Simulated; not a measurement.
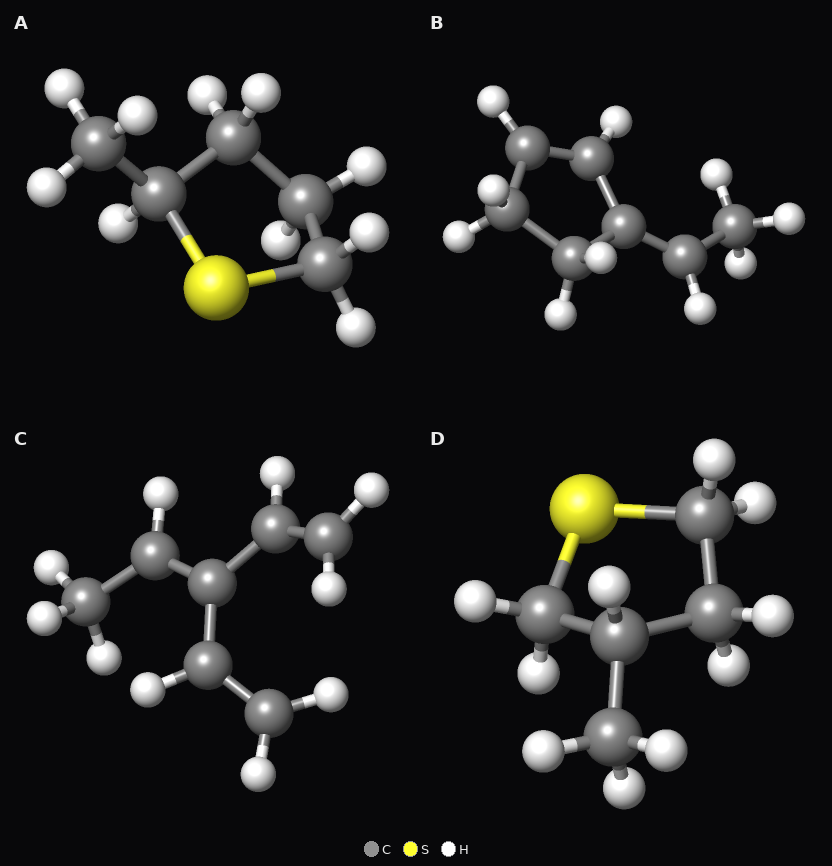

Source: calculation with the program.

### Match each picture to its SMILES.
(1) C/C=C1\C=CCC1
(2) C[C@H]1CCCS1
(3) C[C@H]1CCSC1
(4) C=CC(C=C)=CC

A is (2), B is (1), C is (4), D is (3).

Time and hardware: 4 timed runs behind this took 17 to 45 s of wall time each, on 2 threads of AMD EPYC 7R13, plus one NVIDIA H100 GPU for 2 of the runs. Shared hosts and GPUs; development build.
